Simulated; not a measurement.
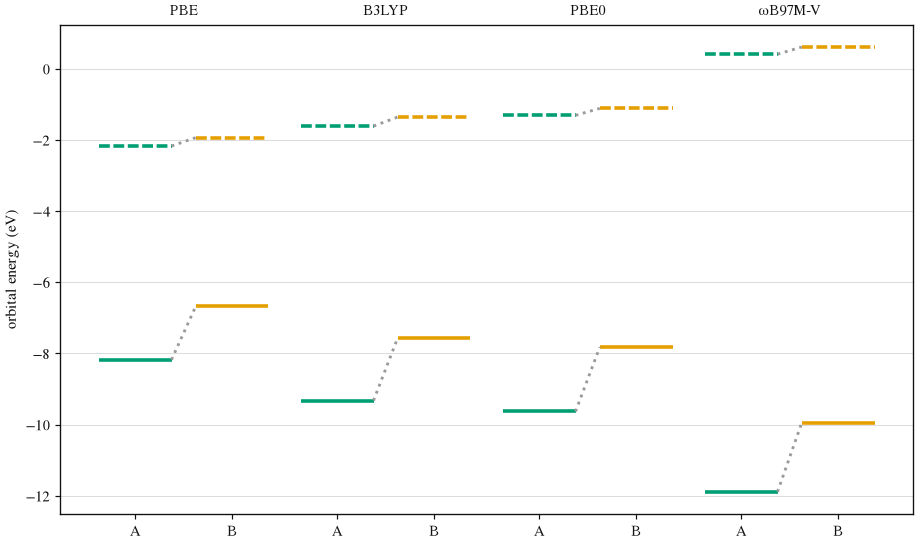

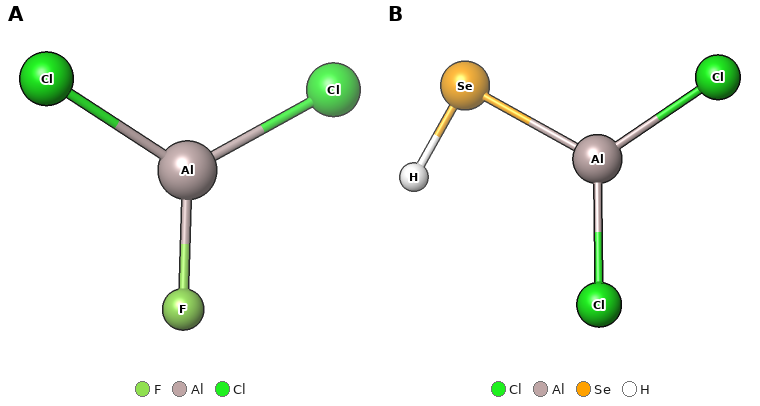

One change: A, AlCl₂F (SMILES [F][Al]([Cl])[Cl]), becomes B, AlHSeCl₂ (SMILES [Cl][Al]([Cl])[SeH]). F on Al is replaced by SeH. HOMO (solid) and LUMO (dashed) computed in def2-TZVPP at PBE0-D4/def2-TZVP geometries, both minima by their frequencies, gas phase. Empty levels above zero depend strongly on the basis.

Question: What does the change do to HOMO and LUMO?

Answer: PBE: the HOMO rises by 1.50 eV, the LUMO rises by 0.24 eV, and the separation goes from 6.00 to 4.74 eV. B3LYP: the HOMO rises by 1.77 eV, the LUMO rises by 0.25 eV, and the separation goes from 7.71 to 6.20 eV. PBE0: the HOMO rises by 1.81 eV, the LUMO rises by 0.20 eV, and the separation goes from 8.32 to 6.71 eV. ωB97M-V: the HOMO rises by 1.94 eV, the LUMO rises by 0.20 eV, and the separation goes from 12.30 to 10.55 eV.

Question: Do the functionals agree on the effect?

Answer: They agree on the direction for both levels; the HOMO shift lies between 1.50 and 1.94 eV and the LUMO shift between 0.20 and 0.25 eV, while the separations themselves differ by up to 6.3 eV between functionals.
